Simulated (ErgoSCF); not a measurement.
**CH3BO (SMILES BC=O) at 4 levels**

Aim: a comparison of 4 runs (HF/STO-3G, HF/def2-SVP, B3LYP/6-31G*, PBE0/def2-SVP) of CH3BO. 

Program for the calculation: ErgoSCF 3.8.

**1. The structure to begin with**

CH3BO has 6 atoms, charge 0, and is taken as a singlet. As SMILES, `BC=O`. Geometry: relaxed at GFN2-xTB.

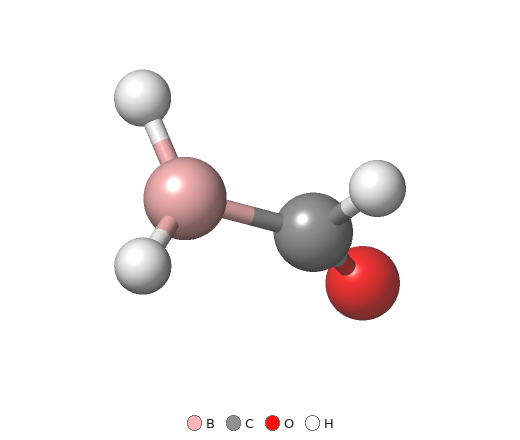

The structure, seen from a chosen angle (boron pink, carbon grey, oxygen red, hydrogen white).

**2. The energy at HF/STO-3G (run 1)**

job.ego

```
set_nthreads(1)
molecule_inline Angstrom
B  -0.430150 0.097750 -0.634740
C  0.510650 0.082830 0.569750
O  1.387760 0.688800 1.118010
H  -0.119840 -0.489910 -1.592210
H  -1.506050 0.524130 -0.497740
H  0.157630 -0.903600 1.036920
EOF
scf.output_mulliken_pop = 1
basis = "STO-3G"
scf.use_diagonalization = 1
charge = 0
tmpdir = "."
scf.max_number_of_iterations = 120
run "HF"
```

The basis set STO-3G is read from a file made from the Basis Set Exchange's data (not shown).

On the command line:

```
$ ergo < job.ego
```

Output:

```text
[...]
INSC SCF_general constructor, number of basis functions: 18
[...]
INSC Energy   1 =       -106.65450861904
[...]
INDE E_LUMO =          0.22603045477
[...]
INSC Energy  17 =       -137.28551780104  ( diff     -0.000000000002075 )
[...]
RESC CONVERGED after  17 iterations.
RESC FINAL ENERGY:       -137.28551780104
[...]
INSC SCF: dipole_moment_x [atomic units] =      -0.47408660
INSC SCF: dipole_moment_y [atomic units] =      -0.30719809
INSC SCF: dipole_moment_z [atomic units] =      -0.31506323
[...]
```

It took 1.5 s on 1 thread of Arm Neoverse V1, shared host; peak memory 0.26 GiB.

**3. The energy at HF/def2-SVP (run 2)**

ergo.in

```
set_nthreads(1)
scf.output_mulliken_pop = 1
tmpdir = "."
charge = 0
scf.max_number_of_iterations = 120
basis = "def2-SVP"
scf.use_diagonalization = 1
molecule_inline Angstrom
B     -0.430150     0.097750    -0.634740
C      0.510650     0.082830     0.569750
O      1.387760     0.688800     1.118010
H     -0.119840    -0.489910    -1.592210
H     -1.506050     0.524130    -0.497740
H      0.157630    -0.903600     1.036920
EOF
run "HF"
```

The basis set def2-SVP is read from a file made from the Basis Set Exchange's data (not shown).

On the command line:

```
$ ergo ergo.in
```

Output:

```text
[...]
INSC SCF_general constructor, number of basis functions: 57
[...]
INSC Energy   1 =        -46.88730689696
[...]
INDE E_LUMO =          0.06080133765
[...]
INSC Energy  19 =       -138.99544474724  ( diff     -0.000000000000028 )
[...]
RESC CONVERGED after  19 iterations.
RESC FINAL ENERGY:       -138.99544474724
[...]
INSC SCF: dipole_moment_x [atomic units] =      -0.80739063
INSC SCF: dipole_moment_y [atomic units] =      -0.47544900
INSC SCF: dipole_moment_z [atomic units] =      -0.58077898
[...]
```

Wall time 11 s (1 thread of Arm Neoverse V1, shared host); peak memory 0.26 GiB.

Run 3 isn't shown in full; the table further down has it.

**4. A single-point energy at PBE0/def2-SVP (run 4)**

run.inp

```
set_nthreads(1)
molecule_inline Angstrom
B       -0.430150       0.097750      -0.634740
C        0.510650       0.082830       0.569750
O        1.387760       0.688800       1.118010
H       -0.119840      -0.489910      -1.592210
H       -1.506050       0.524130      -0.497740
H        0.157630      -0.903600       1.036920
EOF
scf.max_number_of_iterations = 120
XC.sparse_mode = 0
XC.angint = 41
scf.use_diagonalization = 1
scf.output_mulliken_pop = 1
tmpdir = "."
basis = "def2-SVP"
XC.radint = 1e-11
charge = 0
run "PBE0"
```

The basis set def2-SVP is read from a file made from the Basis Set Exchange's data (not shown).

On the command line:

```
$ ergo run.inp
```

Output:

```text
[...]
INDF Weighted mixed functional:
[...]
INSC Energy   1 =        -51.36849891884
[...]
INDE E_LUMO =         -0.07457715007
[...]
INSC Energy  31 =       -139.64411756449  ( diff     -0.000000000000227 )
[...]
RESC CONVERGED after  31 iterations.
RESC FINAL ENERGY:       -139.64411756449
[...]
INSC SCF: dipole_moment_x [atomic units] =      -0.63284300
INSC SCF: dipole_moment_y [atomic units] =      -0.39944108
INSC SCF: dipole_moment_z [atomic units] =      -0.43047033
[...]
```

Wall time 24 s (1 thread of Arm Neoverse V1, shared host); peak memory 0.26 GiB.

**5. The series**

| run | level | integration grid | radint | energy (Eh) | dipole moment (D) | wall time |
| --- | --- | --- | --- | --- | --- | --- |
| 1 | HF/STO-3G | – | – | -137.285518 | 1.64 | 1.5 s |
| 2 | HF/def2-SVP | – | – | -138.995445 | 2.80 | 11 s |
| 3 | B3LYP/6-31G* (spherical functions) | Turbo | 1e-11 | -139.922178 | 2.20 | 12 s |
| 4 | PBE0/def2-SVP | Turbo | 1e-11 | -139.644118 | 2.19 | 24 s |

**6. What came out**

| quantity | value |
| --- | --- |
| run 4: total energy | -139.64412 Eh |
| run 4: dipole moment | 2.19 D |

What this shows: The dipole moment (its size) runs from 1.64 D (HF/STO-3G) to 2.80 D (HF/def2-SVP). Totals of different functionals can't be ranked against each other. In run 1 the basis is minimal, so the values are rough. All runs together took 48 s, the longest 24 s.
